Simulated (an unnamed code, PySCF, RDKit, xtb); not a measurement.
# Solving C3H3AlO, step by step

Only the formula C3H3AlO is given. Aim: find the structure of lowest free energy at 298.15 K, then its properties.

Plan: many cheap relaxations first (GFN2-xTB), then density-functional screening, relaxation at BLYP-D3(BJ)/def2-SVP, vibrations and a final energy. The numbers are computed, not measured.

4 further runs of the same task are left out: 4 set aside as unsound or not needed.

**1. Possible bonding patterns**

A program enumerates the bonding patterns with one Lewis structure each (two rings at most, one unusual centre or charged pair), with their diastereomers. O–O, O–halogen and N–halogen bonds and N–N–N chains are not drawn. That gives 37 candidates, of which 1 could not be built in three dimensions.

c062 C#C[C@@H]1[O][AlH]1; c102 [OH][Al]1[C]2=C[C@@H]21; c105 C1=[C]2[CH2][Al]2[O]1; c136 C1=[CH][Al]2[O][C@H]12; c202 OC1=[C]2[AlH][C@H]12; c206 C#[C][Al]1[CH2][O]1; c212 C1=[C]2[O][Al]2[CH2]1; c228 C1=[C]2O[C@@H]1[AlH]2; c250 C=[C]1[C@@H]2[O][Al]12; c253 O=C=[C]1[CH2][AlH]1; c304 [AlH2][C@]12C=C1O2; c322 C1=[C]2[AlH][C@@H]2O1; c367 C=[C]1[AlH][C]1=O; c380 [CH]1=[C]2C[O][Al]12; c392 O=C[C]1=[CH][AlH]1; c407 O=[C]1C=[CH][AlH]1; c416 C1=C[C]12[O][AlH]2; c476 C1=C2[O][AlH][C@H]12; c482 O=C1[C@H]2[AlH][C@@H]12; c529 [CH]1=C2[CH2][Al]1[O]2; c573 O=c1c[c]1[AlH2]; c585 C1=[C]2[AlH][O][C@H]12; c599 C[C]1=[C]2[O][Al]12; c604 O=CC#[C][AlH2]; c618 [AlH2][C]1=C2O[C@H]12; c718 C#C[C](=O)[AlH2]; c729 O[C@]12C=[C]1[AlH]2; c735 O=C=C=[CH][AlH2]; c774 O[C@@H]1[C]2=[CH][Al]21; c780 O[C]1=[C]2[CH2][Al]12; c809 O=[CH][Al]1[CH]=[CH]1; c820 O=[C]1[C@@H]2[CH2][Al]12; c861 C=C=[C]1[O][AlH]1; c894 C#[C][AlH][CH]=O; c927 [CH]1=C2O[C@@H]2[AlH]1; c969 [CH]1=[C]2O[CH2][Al]12.

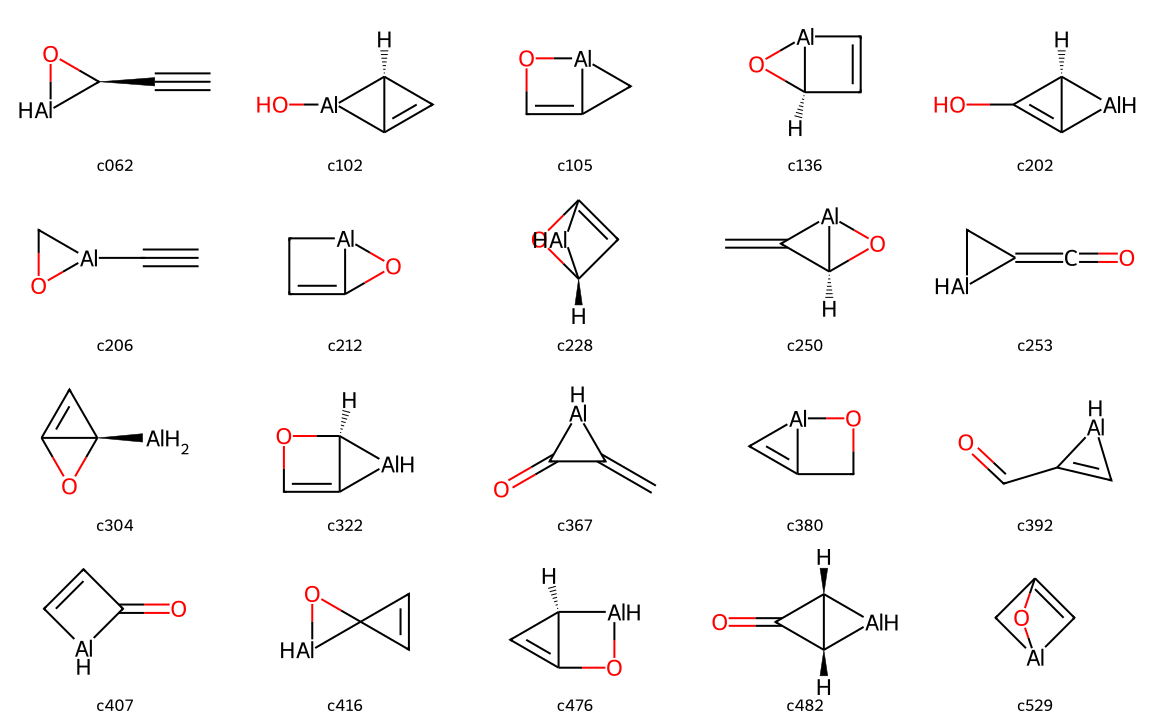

Structural formulas of the candidates (the first 20).

Candidates are built by distance geometry, with a force field where one applies, in up to four conformers (letters a to d). 10 starts with atoms placed at random are added, to find patterns that the rules miss.

**2. Cheap relaxation of all starts**

All 47 starts are relaxed the same way. One of them, c729a (enumerated, embedded by distance geometry and UFF), in full:

start.xyz

```xyz
8
c729a
C     -1.996898    -0.762691    -1.594902
C     -0.761486    -1.074867    -1.094729
C     -0.898148    -0.448615    -2.396519
Al    -2.075922    -2.327553    -2.312537
O     -2.651668     0.325634    -0.991344
H     -3.418111    -0.007628    -0.564590
H     -0.164341    -1.311224    -0.202872
H     -2.753400    -3.559630    -3.027694
```

The run is started by

```
$ xtb start.xyz --gfn 2 --opt
```

The log of the run (excerpt; [...] marks lines left out):

```text
* xtb version 6.7.1
[...]
          :  # basis functions                  29          :
[...]
          :  # electrons                        24          :
[...]
          :  Hamiltonian                  GFN2-xTB          :
[...]
          :  net charge                          0          :
          :  unpaired electrons                  0          :
[...]
   *** convergence criteria satisfied after 18 iterations ***
[...]
   *** GEOMETRY OPTIMIZATION CONVERGED AFTER 27 ITERATIONS ***
[...]
   *** convergence criteria satisfied after 3 iterations ***
[...]
         ::                     SUMMARY                     ::
         :::::::::::::::::::::::::::::::::::::::::::::::::::::
         :: total energy             -12.901378293753 Eh    ::
         :: gradient norm              0.000299413819 Eh/a0 ::
         :: HOMO-LUMO gap              1.896968169946 eV    ::
         ::.................................................::
         :: SCC energy               -13.039918113435 Eh    ::
         :: -> isotropic ES            0.031796437628 Eh    ::
         :: -> anisotropic ES          0.004179238747 Eh    ::
         :: -> anisotropic XC         -0.003448678068 Eh    ::
         :: -> dispersion             -0.004306670080 Eh    ::
         :: repulsion energy           0.138539819682 Eh    ::
         :: add. restraining           0.000000000000 Eh    ::
         :: total charge              -0.000000000000 e     ::
         :::::::::::::::::::::::::::::::::::::::::::::::::::::
[...]
        12        2.0000           -0.3446373              -9.3781 (HOMO)
        13                         -0.2749250              -7.4811 (LUMO)
[...]
          | TOTAL ENERGY              -12.901378293753 Eh   |
          | GRADIENT NORM               0.000299413819 Eh/α |
          | HOMO-LUMO GAP               1.896968169946 eV   |
           -------------------------------------------------
[...]
```

**3. What the search left**

47 of the 47 relaxations converged; 4 ended on a minimum already found. 43 distinct structures remain, the lowest 22 here:

| label | start | SMILES after | spin | energy (kcal/mol) | note |
| --- | --- | --- | --- | --- | --- |
| c451 | random | [CH3][C][C][O][Al] ‡ | singlet | 0.0 |  |
| c105a | drawn | [CH2][C][CH][O][Al] ‡ | singlet | 9.7 | bonds changed |
| c136a | drawn | [CH]1[CH][O][Al][CH]1 ‡ | singlet | 26.1 | bonds changed |
| c380a | drawn | [C]1[CH][Al][O][CH2]1 ‡ | singlet | 31.4 | bonds changed |
| c585a | drawn | [CH]1[C]2[AlH][O][CH]12 ‡ | singlet | 35.8 |  |
| c718a | drawn | [CH][C][C]1[O][AlH2]1 ‡ | singlet | 36.6 | bonds changed |
| c892 | random | [OH][AlH]1[C]2[CH][C]21 ‡ | singlet | 37.5 |  |
| c604a | drawn | O=CC#[C][AlH2] | singlet | 38.2 |  |
| c407a | drawn | O=[C]1C=[CH][AlH]1 | singlet | 39.9 |  |
| c735a | drawn | O=C=C=[CH][AlH2] | singlet | 40.1 |  |
| c861a | drawn | C=C=[C]1[O][AlH]1 | singlet | 40.1 |  |
| c850 | random and drawn | [OH][Al]1[C][CH][CH]1 ‡ | singlet | 42.4 |  |
| c573a | drawn | O=c1c[c]1[AlH2] | singlet | 42.8 |  |
| c599a | drawn | [CH3][C]1[C][Al][O]1 ‡ | singlet | 43.0 | bonds changed |
| c062a | drawn | C#C[C@@H]1[O][AlH]1 | singlet | 43.1 |  |
| c432 | random | [CH][C]1[C][O][AlH2]1 ‡ | singlet | 45.7 |  |
| c212a | drawn | C1=[C]2[O][Al]2[CH2]1 | singlet | 46.7 |  |
| c253a | drawn | O=C=[C]1[CH2][AlH]1 | singlet | 47.6 |  |
| c416a | drawn | [O][AlH][C]1[CH][CH]1 ‡ | singlet | 47.9 | bonds changed |
| c476a | drawn | [CH]1[CH]2[AlH]3[O][C]123 ‡ | singlet | 52.1 |  |
| c820a | drawn | [O][C]1[CH][CH2][Al]1 ‡ | singlet | 52.8 |  |
| c206a | drawn | C#[C][Al]1[CH2][O]1 | singlet | 53.0 |  |

‡ marks the bonded skeleton alone, with all bonds drawn single: no Lewis structure was assigned that passes a check against the bond lengths.

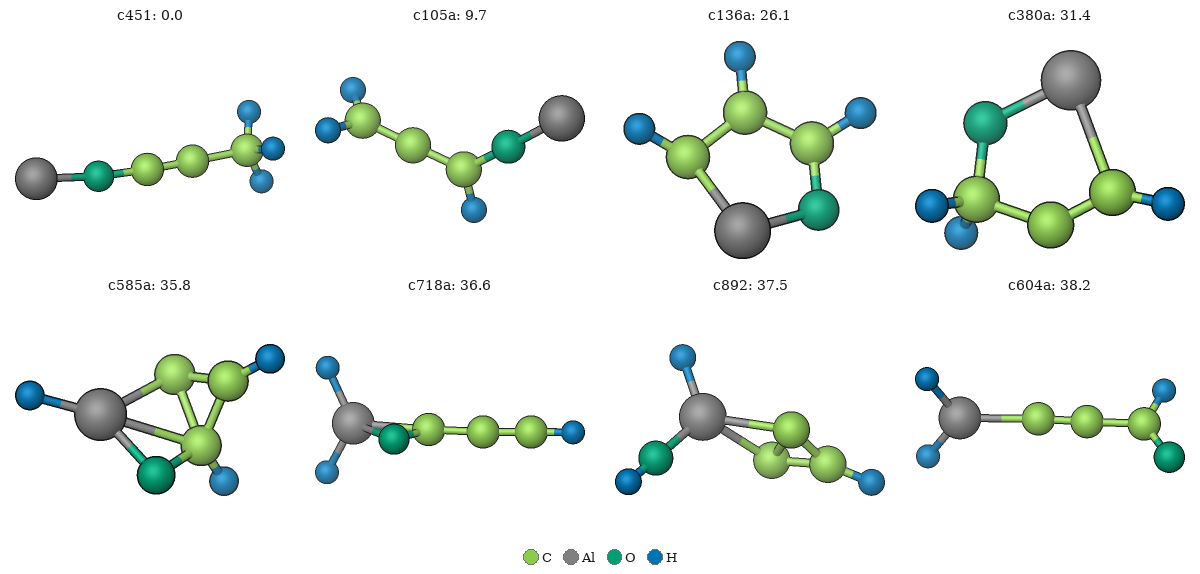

The 8 lowest minima that did not fall apart, with their GFN2-xTB energies in kcal/mol.

**4. Screening with a density functional**

A choice of the minima (the low ones first, few conformers of a pattern, up to a cap) and the lowest that fell apart get a single point at r2SCAN-D4/def2-SVP on the tight-binding geometry, and one at HF/STO-3G for comparison. The lowest singlets are also tried as triplets at the same geometry (label ending in t). The first, c451:

input.yaml

```yaml
crystal:
  periodic: [false, false, false]
  atoms:
    - {symbol: C, position_ang: [-1.818565, -1.197520, -0.615573]}
    - {symbol: C, position_ang: [-0.612496, -0.396219, -0.658862]}
    - {symbol: C, position_ang: [0.387021, 0.264010, -0.676626]}
    - {symbol: Al, position_ang: [2.855523, 1.859835, -0.414978]}
    - {symbol: O, position_ang: [1.469871, 0.969803, -0.637867]}
    - {symbol: H, position_ang: [-2.620421, -0.640691, -0.130827]}
    - {symbol: H, position_ang: [-1.636760, -2.111188, -0.049104]}
    - {symbol: H, position_ang: [-2.136344, -1.466001, -1.622874]}
basis:
  gaussian:
    orbitals: def2-SVP
hamiltonian:
  xc: {name: r2SCAN}
  dispersion: d4
scf:
  lower_state_search: off
```

The run is started by

```
$ dft run input.yaml --threads 1 --pin off --max-ram 2610MiB --events-out events.jsonl --progress --plain --runs-dir runs
```

The log of the run (excerpt; [...] marks lines left out):

```text
Warning: RAYON_NUM_THREADS=1 ignored (pool sized by the plan → 1); use --threads N
Functional definition: r2SCAN
  name "r2SCAN"
[...]
984 factors; their error is unknown
[...]
mean field -11792.66668463 eV, -433.3725073034 hartree, gradient 4.7e-6 eV, S^2 0.000000; 0 other end points of the search recorded, 0 dependent functions left out
reference -11792.66669625 eV, -433.3725077305 hartree; 21, 21 occupied and 68, 68 virtual orbitals, 984 factors
Total energy: -11792.70674268 eV, -433.3739794096 hartree
Checks for a lower state left out: stability, starts, cluster_reference, orbital_swaps, neighbouring_geometries, increment
```

It took 4.8 s on 1 thread of Intel Xeon at 2.50GHz (Skylake/Cascade Lake), shared host.

Relative energies in kcal/mol, each column from its lowest structure that stays in one piece:

```
 label                   SMILES     spin  GFN2-xTB  HF/STO-3G  r2SCAN-D4/def2-SVP
 c105a    [CH2][C][CH][O][Al] ‡  singlet       9.7       24.7                 0.0
  c451     [CH3][C][C][O][Al] ‡  singlet       0.0        0.0                 0.9
 c136a  [CH]1[CH][O][Al][CH]1 ‡  singlet      26.1       27.8                 7.1
c136at  [CH]1[CH][O][Al][CH]1 ‡  triplet         –          –                 7.9
 c380a  [C]1[CH][Al][O][CH2]1 ‡  singlet      31.4       47.3                20.9
c105at    [CH2][C][CH][O][Al] ‡  triplet         –          –                69.4
 c451t     [CH3][C][C][O][Al] ‡  triplet         –          –                70.7
```

‡ marks the bonded skeleton alone, with all bonds drawn single: no Lewis structure was assigned that passes a check against the bond lengths.

**5. Relaxing the best candidates**

4 candidates are relaxed at BLYP-D3(BJ)/def2-SVP (chosen among the lowest in one piece, with other spins of them). The first, c105a:

input.yaml

```yaml
crystal:
  periodic: [false, false, false]
  atoms:
    - {symbol: C, position_ang: [-2.086690, -1.314975, -2.446270]}
    - {symbol: C, position_ang: [-2.224303, -1.107392, -1.170938]}
    - {symbol: C, position_ang: [-2.340608, -0.898720, 0.102338]}
    - {symbol: Al, position_ang: [0.585236, -1.394533, -3.841526]}
    - {symbol: O, position_ang: [-0.883808, -1.353732, -3.086907]}
    - {symbol: H, position_ang: [-2.943475, -1.473383, -3.092414]}
    - {symbol: H, position_ang: [-2.453405, 0.095204, 0.508181]}
    - {symbol: H, position_ang: [-2.351204, -1.710550, 0.813617]}
basis:
  gaussian: {orbitals: def2-SVP}
relax: {f_tol: 0.003}
scf: {lower_state_search: "off"}
hamiltonian: {xc: {name: BLYP}, dispersion: d3bj}
```

The run is started by

```
$ dft run input.yaml --threads 1 --pin off --max-ram 2610MiB --events-out events.jsonl --progress --plain --runs-dir runs
```

The log of the run:

```text
Warning: RAYON_NUM_THREADS=1 ignored (pool sized by the plan → 1); use --threads N
The last accepted step is kept in runs//last_step.txt (removed where the run ends without a failure and the disk answers)
Functional definition: BLYP
  name "BLYP"
  parameter beta = 0.0042
  parameter a = 0.04918
  parameter b = 0.132
  parameter c = 0.2533
  parameter d = 0.349
  exchange = b88_x(beta = beta)
  correlation = lyp_c(a = a, b = b, c = c, d = d)
these checks for a lower state are left out or cut short: stability, starts, cluster_reference, orbital_swaps, neighbouring_geometries, increment
984 factors; their error is unknown
mean field evaluation 1: about -11779.7899 eV, gradient 7.6e1 eV
mean field evaluation 2: about -11630.4853 eV, gradient 2.0e2 eV
mean field evaluation 4: about -11792.1286 eV, gradient 3.6e1 eV
mean field evaluation 8: about -11795.2458 eV, gradient 6.4e-1 eV
mean field evaluation 16: about -11795.1960 eV, gradient 1.2e-4 eV
mean field -11795.19600380 eV, -433.4654580686 hartree, gradient 9.4e-7 eV, S^2 0.000000; 0 other end points of the search recorded, 0 dependent functions left out
the calculation of the forces begins
reference -11795.19632228 eV, -433.4654697727 hartree; 21, 21 occupied and 68, 68 virtual orbitals, 984 factors
relax step   1: F+E_penalty+E_count = -11795.55758920 eV  Δ(F+E_penalty+E_count) = +0.000e0 eV  max|allowed force component| = 1.901e0 eV/Å  Δτ_max = 0.0000 Å  (20 SCF iters, accepted)
these checks for a lower state are left out or cut short: stability, starts, cluster_reference, orbital_swaps, neighbouring_geometries, increment
984 factors; their error is unknown
mean field -11795.28774576 eV, -433.4688295237 hartree, gradient 2.1e-6 eV, S^2 0.000000; 0 other end points of the search recorded, 0 dependent functions left out
the calculation of the forces begins
reference -11795.28806395 eV, -433.4688412166 hartree; 21, 21 occupied and 68, 68 virtual orbitals, 984 factors
relax step   2: F+E_penalty+E_count = -11795.64406743 eV  Δ(F+E_penalty+E_count) = -8.648e-2 eV  max|allowed force component| = 1.181e0 eV/Å  Δτ_max = 0.0718 Å  (21 SCF iters, accepted)
these checks for a lower state are left out or cut short: stability, starts, cluster_reference, orbital_swaps, neighbouring_geometries, increment
984 factors; their error is unknown
mean field evaluation 32: about -11795.3416 eV, gradient 1.2e-1 eV
mean field -11795.29293791 eV, -433.4690203316 hartree, gradient 2.7e-6 eV, S^2 0.000000; 0 other end points of the search recorded, 0 dependent functions left out
the calculation of the forces begins
reference -11795.29325848 eV, -433.4690321121 hartree; 21, 21 occupied and 68, 68 virtual orbitals, 984 factors
relax step   3: F+E_penalty+E_count = -11795.64522307 eV  Δ(F+E_penalty+E_count) = -1.156e-3 eV  max|allowed force component| = 7.597e-1 eV/Å  Δτ_max = 0.1269 Å  (20 SCF iters, accepted)
[... from here on, the SCF cycles and remarks between the steps are left out ...]
relax step   4: F+E_penalty+E_count = -11795.66532849 eV  Δ(F+E_penalty+E_count) = -2.011e-2 eV  max|allowed force component| = 7.722e-1 eV/Å  Δτ_max = 0.1077 Å  (20 SCF iters, accepted)
relax step   5: F+E_penalty+E_count = -11795.70276995 eV  Δ(F+E_penalty+E_count) = -3.744e-2 eV  max|allowed force component| = 4.107e-1 eV/Å  Δτ_max = 0.1066 Å  (20 SCF iters, accepted)
relax step   6: F+E_penalty+E_count = -11795.70999425 eV  Δ(F+E_penalty+E_count) = -7.224e-3 eV  max|allowed force component| = 1.018e-1 eV/Å  Δτ_max = 0.0239 Å  (22 SCF iters, accepted)
relax step   7: F+E_penalty+E_count = -11795.71044982 eV  Δ(F+E_penalty+E_count) = -4.556e-4 eV  max|allowed force component| = 1.145e-1 eV/Å  Δτ_max = 0.0204 Å  (21 SCF iters, accepted)
relax step   8: F+E_penalty+E_count = -11795.71064703 eV  Δ(F+E_penalty+E_count) = -1.972e-4 eV  max|allowed force component| = 4.914e-2 eV/Å  Δτ_max = 0.0071 Å  (22 SCF iters, accepted)
relax step   9: F+E_penalty+E_count = -11795.71067848 eV  Δ(F+E_penalty+E_count) = -3.145e-5 eV  max|allowed force component| = 4.657e-2 eV/Å  Δτ_max = 0.0060 Å  (23 SCF iters, accepted)
relax step  10: F+E_penalty+E_count = -11795.71088507 eV  Δ(F+E_penalty+E_count) = -2.066e-4 eV  max|allowed force component| = 8.862e-3 eV/Å  Δτ_max = 0.0054 Å  (22 SCF iters, accepted)
relax step  11: F+E_penalty+E_count = -11795.71073793 eV  Δ(F+E_penalty+E_count) = +1.471e-4 eV  max|allowed force component| = 8.861e-2 eV/Å  Δτ_max = 0.0104 Å  (22 SCF iters, rejected (line search))
relax step  12: F+E_penalty+E_count = -11795.71089596 eV  Δ(F+E_penalty+E_count) = -1.088e-5 eV  max|allowed force component| = 3.824e-3 eV/Å  Δτ_max = 0.0040 Å  (15 SCF iters, accepted)
relax step  13: F+E_penalty+E_count = -11795.71089726 eV  Δ(F+E_penalty+E_count) = -1.305e-6 eV  max|allowed force component| = 3.576e-3 eV/Å  Δτ_max = 0.0027 Å  (14 SCF iters, accepted)
these checks for a lower state are left out or cut short: stability, starts, cluster_reference, orbital_swaps, neighbouring_geometries, increment
984 factors; their error is unknown
mean field -11795.35753009 eV, -433.4713940502 hartree, gradient 1.8e-6 eV, S^2 0.000000; 0 other end points of the search recorded, 0 dependent functions left out
the calculation of the forces begins
reference -11795.35784839 eV, -433.4714057474 hartree; 21, 21 occupied and 68, 68 virtual orbitals, 984 factors
relax step  14: F+E_penalty+E_count = -11795.71089763 eV  Δ(F+E_penalty+E_count) = -3.636e-7 eV  max|allowed force component| = 1.397e-4 eV/Å  Δτ_max = 0.0003 Å  (13 SCF iters, accepted)
Total energy: -11795.71121593 eV, -433.4843917650 hartree
Atom 0 at    -2.089435    -1.319404    -2.473034 Å, force    -0.000056    -0.000025     0.000018 eV/Å
Atom 1 at    -2.206596    -1.105547    -1.168097 Å, force    -0.000004     0.000023     0.000065 eV/Å
Atom 2 at    -2.349083    -0.895114     0.125259 Å, force    -0.000038    -0.000047    -0.000091 eV/Å
Atom 3 at     0.671853    -1.392009    -3.849993 Å, force    -0.000106     0.000013     0.000091 eV/Å
Atom 4 at    -0.912067    -1.365788    -3.151440 Å, force     0.000006    -0.000015    -0.000115 eV/Å
Atom 5 at    -2.991013    -1.476979    -3.095426 Å, force     0.000140     0.000009    -0.000026 eV/Å
Atom 6 at    -2.464576     0.122147     0.543199 Å, force     0.000029     0.000102     0.000025 eV/Å
Atom 7 at    -2.357339    -1.725386     0.855612 Å, force     0.000030    -0.000061     0.000034 eV/Å
Dipole moment:    -0.054969     0.000625     0.022580 e Å
Checks for a lower state left out: stability, starts, cluster_reference, orbital_swaps, neighbouring_geometries, increment
```

Run time: 52 s. Hardware: 1 thread of Intel Xeon at 2.50GHz (Skylake/Cascade Lake), shared host.

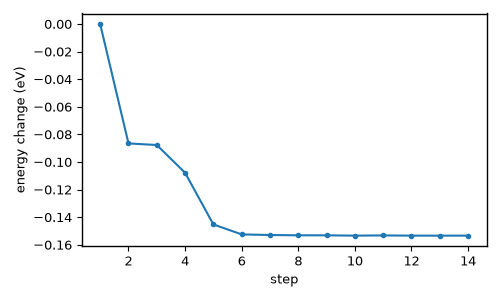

Energy along the run, all evaluated steps.

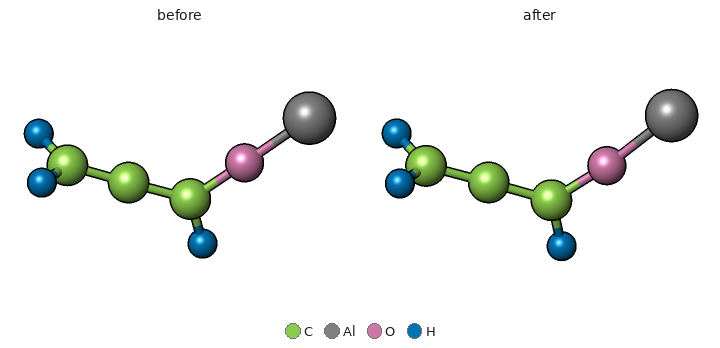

Before and after, at one scale.

After the run. Bond lengths: C1–C2 1.328 Å, C2–C3 1.318 Å, C1–O5 1.360 Å, Al4–O5 1.731 Å, C1–H6 1.107 Å, C3–H7 1.106 Å, C3–H8 1.106 Å. Angles: C1–C2–C3 178.9°, C2–C1–O5 124.9°, C1–O5–Al4 173.8°, C2–C1–H6 120.3°, O5–C1–H6 114.8°, C2–C3–H7 121.9°, C2–C3–H8 121.9°, H7–C3–H8 116.1°.

**6. The relaxed candidates**

```csv
label,spin,r2SCAN-D4/def2-SVP (kcal/mol),"BLYP-D3(BJ)/def2-SVP, relaxed (kcal/mol)",time
c105a,singlet,0.0,0.0,52 s
c451,singlet,0.9,1.6,31 s
c136a,singlet,7.1,7.5,40 s
c136at,triplet,7.9,10.2,85 s
```

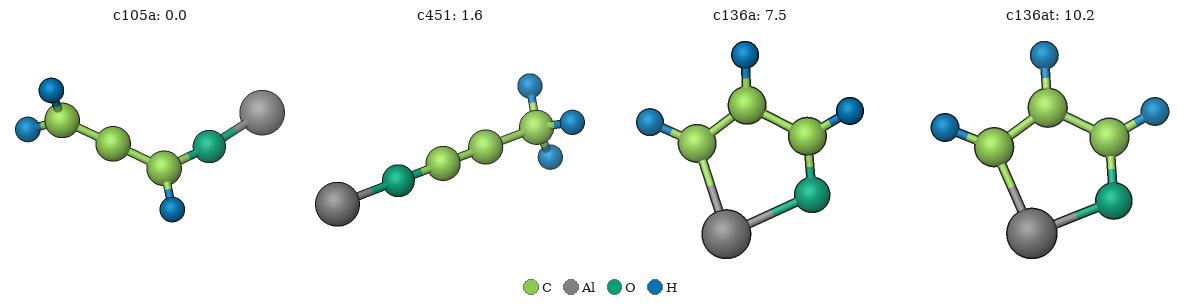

The relaxed structures, with energies at BLYP-D3(BJ)/def2-SVP in kcal/mol.

(Part 1 of 3 ends here.)
